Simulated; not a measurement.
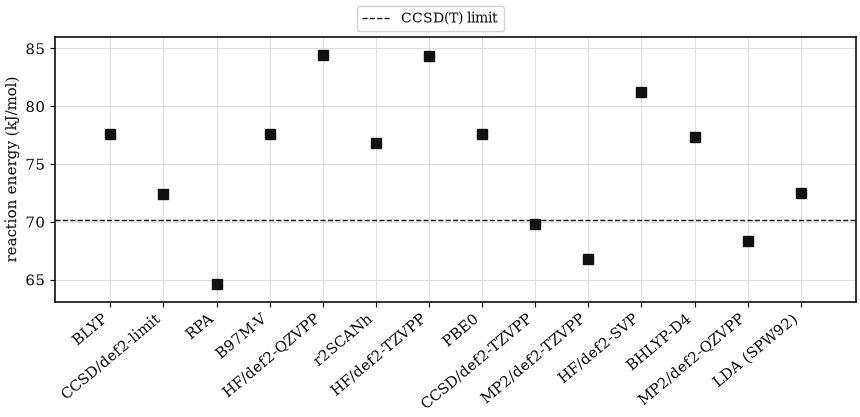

Electronic reaction energy of CH₄BClS (CSBCl) + SnNH₂Br ([NH2][Sn][Br]) [singlet] → BHBrCl (ClBBr) + CH₅NSSn (C[S][Sn][NH2]) [singlet] (SMILES in brackets) at several levels (functionals in def2-TZVPP unless a basis is named), isolated molecules at PBE0-D4 triple-zeta geometries, minima by their frequencies, no zero-point or thermal terms. The line is frozen-core CCSD(T) at the basis limit (MP2 extrapolated from triple and quadruple zeta, plus CCSD(T) less MP2 in a smaller set). RPA holds a correlation term that converges slowly with the basis, so part of the distance to the limit is basis error. No dispersion term is added to BLYP, r2SCANh and PBE0. The distance of CCSD/def2-TZVPP, MP2/def2-TZVPP, HF/def2-SVP and MP2/def2-QZVPP to the limit includes basis error. Core potentials past Kr.

What do zero-point energy and temperature add?

Zero-point change −1.3 kJ/mol; at 298.15 K and 1 bar the CCSD(T) limit plus thermal terms gives an enthalpy of reaction of 68.9 and a free energy of 70.2 kJ/mol (harmonic PBE0-D4 modes, ideal gas).

What range do the values span, the line included?

From 64.7 kJ/mol (RPA) to 84.4 kJ/mol (HF/def2-QZVPP).

Caveats: no scalar relativity up to krypton; outer-core shells are correlated without core-valence functions, which makes the correlated values less sure; spin-orbit coupling is left out, and with Sn it can shift these values; one conformer of each flexible molecule.
